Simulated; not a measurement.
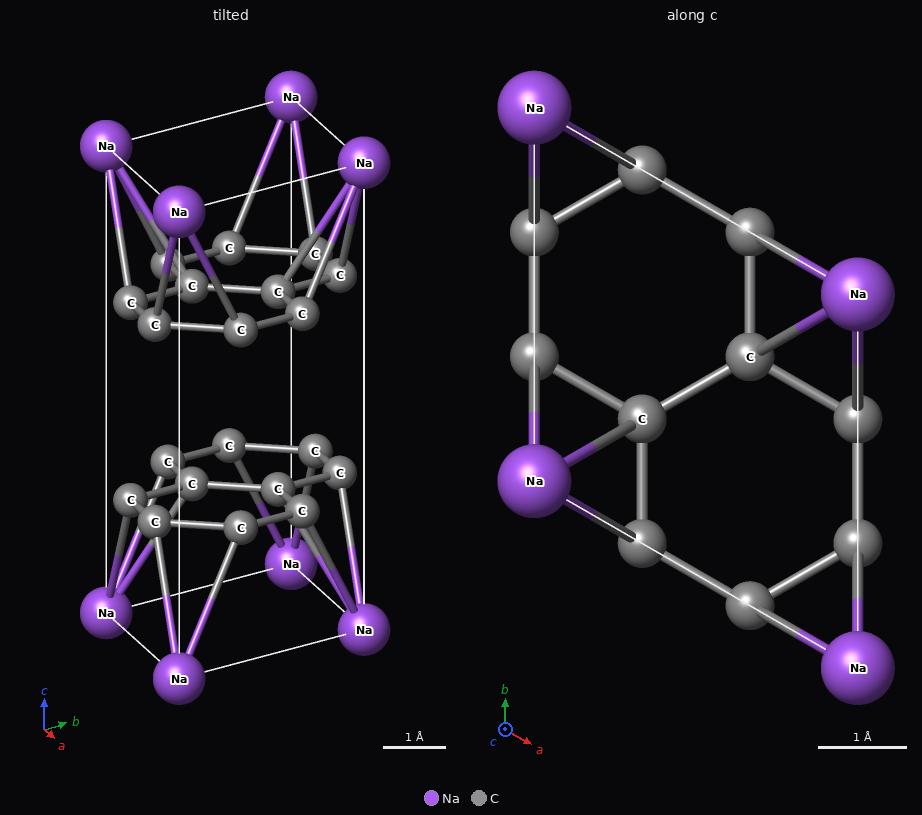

The crystal in a ball-and-stick representation, seen slightly off an axis and along the c axis. The parallelepiped is the conventional unit cell.

NaC12, space group P6/mmm (No. 191), a = 4.292 Å, b = 4.292 Å, c = 7.801 Å, α = 90.00°, β = 90.00°, γ = 120.00°. Origin of the cell: a structure type filled with these elements by a generator (whether the compound takes this form wasn't checked). Earlier steps of the study, as a rule a relaxation of our own, may have changed the cell and positions, so they can lie some per cent off the listed ones. A calculation with the program used it as input.

This one geometry was computed with an electronic-structure code (DFT, plane waves, PAW) at three levels of theory: PBE+D3(BJ), PBEsol and r2SCAN.

### How does the band gap change with the level of theory?

All levels give a metal.

### Collect the results in a table.

| level | cutoff (eV) | k-mesh of the run's cell | gap (eV) | pressure (GPa) |
| --- | --- | --- | --- | --- |
| PBE+D3(BJ) | 420 | 12×12×6 | metal | 0.0 |
| PBEsol | 420 | 12×12×6 | metal | -0.7 |
| r2SCAN | 500 | 12×12×6 | metal | -1.4 |

Gaps are taken on the k-mesh, the band path or extra points of each run.

Wall times with 13 atoms in the input: PBEsol single point, 3.4 min; PBE+D3(BJ) single point, 3.4 min; r2SCAN single point, 6.6 min. They ran on one thread of Arm Neoverse N1. The times give a sense of scale, and aren't a controlled comparison. The hosts were shared, and the program was a development build.
